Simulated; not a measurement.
GeHCl3: geometry relaxation

The run: geometry relaxation of GeHCl3. Method and program: wB97X-V/def2-SVP, RKS.

The geometry comes from this level: PBE0-D4/def2-TZVP. Figures and captions count atoms from 1; the log counts them from 0 in places.

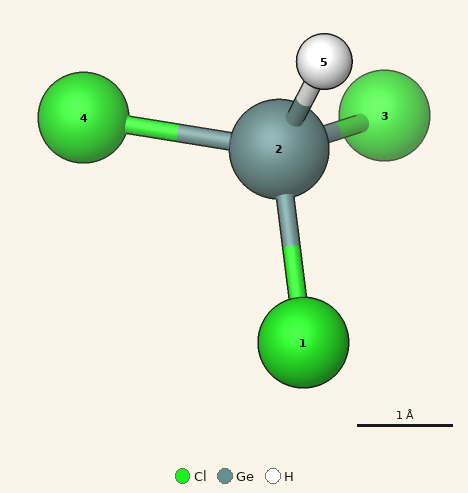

*The structure as given in the input (ball-and-stick view, seen at a tilt; atoms are numbered from 1 in the order of the input). Sticks mark near contacts.*

Input:
```yaml
crystal:
  periodic: [false, false, false]
  atoms:
    - {symbol: Cl, position_ang: [-1.177700, -0.012800, 1.700700]}
    - {symbol: Ge, position_ang: [0.102400, 0.090600, 0.006200]}
    - {symbol: Cl, position_ang: [1.117900, -1.767600, -0.185300]}
    - {symbol: Cl, position_ang: [-1.095100, 0.385600, -1.725800]}
    - {symbol: H, position_ang: [1.102600, 1.230700, 0.163000]}
basis:
  gaussian:
    orbitals: def2-SVP
magnetization:
  spin_polarized: false
hamiltonian:
  xc: {name: wB97X-V}
relax: {}
```

Run on 1 thread of AMD EPYC (Zen 5), 32 GiB of memory available, shared host.

Launch command:
```bash
dft run input.yaml --threads 1 --pin off --max-ram 3480MiB --events-out events.jsonl --progress --plain --runs-dir runs
```

The program's output:
```
The last accepted step is kept in runs//last_step.txt (removed where the run ends without a failure and the disk answers)
Functional definition: wB97X-V
  name "wB97X-V"
  parameter omega = 0.3/bohr
  parameter cx = 0.167
  parameter cx1 = 0.603
  parameter cx2 = 1.194
  parameter css0 = 0.556
  parameter css1 = -0.257
  parameter cos0 = 1.219
  parameter cos1 = -1.850
  parameter b = 6.0
  parameter c = 0.01
  exchange = spin_sum(e_x_unif_sr(omega)*poly(b97_u_x, 1 - cx, cx1, cx2)) + cx*exact_x_sr(omega) + exact_x_lr(omega)
  correlation = spin_sum(e_c_pw_same_spin*poly(b97_u_same, css0, css1))
      + integral(e_c_pw_opposite_spin*poly(b97_u_opposite, cos0, cos1)) + vv10(b, c)
897 factors; integrals over basis functions are off by at most 3.3e-4 eV
256 factors; integrals over basis functions are off by at most 4.4e-7 eV
mean field evaluation 1: about -94074.7210 eV, gradient 2.6e1 eV
mean field evaluation 2: about -94075.2042 eV, gradient 2.6e1 eV
mean field evaluation 4: about -94076.3277 eV, gradient 6.0e-1 eV
mean field evaluation 8: about -94076.3412 eV, gradient 5.5e-3 eV
mean field -94076.34120932 eV, -3457.2417722082 hartree, gradient 1.9e-5 eV, S^2 0.000000; 0 other end points of the search recorded, 0 dependent functions left out
the calculation of the forces begins
reference -94076.34120810 eV, -3457.2417721632 hartree; 42, 42 occupied and 49, 49 virtual orbitals, 897 factors
relax step   1: F+E_penalty+E_count = -94076.34120932 eV  Δ(F+E_penalty+E_count) = +0.000e0 eV  max|allowed force component| = 1.289e-1 eV/Å  Δτ_max = 0.0000 Å  (26 SCF iters, accepted)
these checks for a lower state are left out or cut short: starts, cluster_reference, orbital_swaps, neighbouring_geometries, increment
897 factors; integrals over basis functions are off by at most 3.3e-4 eV
256 factors; integrals over basis functions are off by at most 4.4e-7 eV
mean field evaluation 16: about -94076.3298 eV, gradient 5.3e-1 eV
mean field -94076.34190447 eV, -3457.2417977545 hartree, gradient 2.2e-5 eV, S^2 0.000000; 0 other end points of the search recorded, 0 dependent functions left out
the calculation of the forces begins
reference -94076.34190325 eV, -3457.2417977095 hartree; 42, 42 occupied and 49, 49 virtual orbitals, 897 factors
relax step   2: F+E_penalty+E_count = -94076.34190447 eV  Δ(F+E_penalty+E_count) = -6.951e-4 eV  max|allowed force component| = 7.070e-3 eV/Å  Δτ_max = 0.0058 Å  (30 SCF iters, accepted)
897 factors; integrals over basis functions are off by at most 3.3e-4 eV
256 factors; integrals over basis functions are off by at most 4.4e-7 eV
mean field evaluation 32: about -94076.3419 eV, gradient 5.7e-3 eV
mean field -94076.34190447 eV, -3457.2417977545 hartree, gradient 2.2e-5 eV, S^2 0.000000; 1 other end points of the search recorded, 0 dependent functions left out
the calculation of the forces begins
reference -94076.34190325 eV, -3457.2417977095 hartree; 42, 42 occupied and 49, 49 virtual orbitals, 897 factors
Total energy: -94076.34190325 eV, -3457.2417977095 hartree
Atom 0 at    -1.180209    -0.014850     1.701386 Å, force     0.001488     0.001441    -0.000041 eV/Å
Atom 1 at     0.106192     0.094983     0.006934 Å, force     0.002581     0.002954     0.000349 eV/Å
Atom 2 at     1.116653    -1.770491    -0.185794 Å, force     0.001289     0.001205     0.000354 eV/Å
Atom 3 at    -1.097335     0.383699    -1.726941 Å, force     0.000940     0.001470     0.000041 eV/Å
Atom 4 at     1.104799     1.233159     0.163215 Å, force    -0.006298    -0.007070    -0.000703 eV/Å
Dipole moment:     0.215192     0.245405     0.033904 e Å
```

Trajectory as extended XYZ (Å, eV, eV/Å), 2 frames, from step=1 to step=2:
```
5
Properties=species:S:1:pos:R:3:forces:R:3 step=1 energy=-94076.34121
Cl   -1.1777   -0.0128    1.7007   -0.0543  -0.0141   0.0582
Ge    0.1024    0.0906    0.0062    0.1126   0.1289   0.0185
Cl    1.1179   -1.7676   -0.1853    0.0266  -0.0757  -0.0086
Cl   -1.0951    0.3856   -1.7258   -0.0509  -0.0002  -0.0623
H     1.1026    1.2307    0.1630   -0.0340  -0.0389  -0.0058
5
Properties=species:S:1:pos:R:3:forces:R:3 step=2 energy=-94076.34190
Cl   -1.1802   -0.0149    1.7014    0.0015   0.0014   0.0000
Ge    0.1062    0.0950    0.0069    0.0026   0.0030   0.0003
Cl    1.1167   -1.7705   -0.1858    0.0013   0.0012   0.0004
Cl   -1.0973    0.3837   -1.7269    0.0009   0.0015   0.0000
H     1.1048    1.2332    0.1632   -0.0063  -0.0071  -0.0007
```

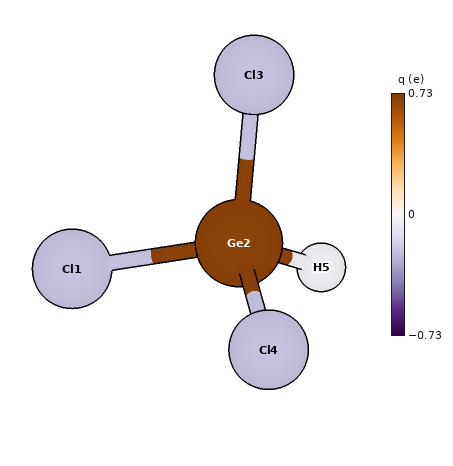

*Mulliken charges, as the colour of each atom (ball-and-stick view, seen at a tilt; atoms are numbered from 1 in the order of the input).*

By element: Cl −0.22, Ge +0.70 and H −0.04 e.

Summary:

```json
{"quantity": "outcome", "value": "converged"}
{"quantity": "total energy", "value": "−3457.241798 hartree"}
{"quantity": "basis functions", "value": "91"}
{"quantity": "largest force", "value": "0.009 eV/Å"}
{"quantity": "SCF solution under orbital rotations", "value": "stable"}
{"quantity": "dipole moment", "value": "1.58 D"}
{"quantity": "wall time", "value": "13 s"}
{"quantity": "peak memory", "value": "0.31 GiB"}
```
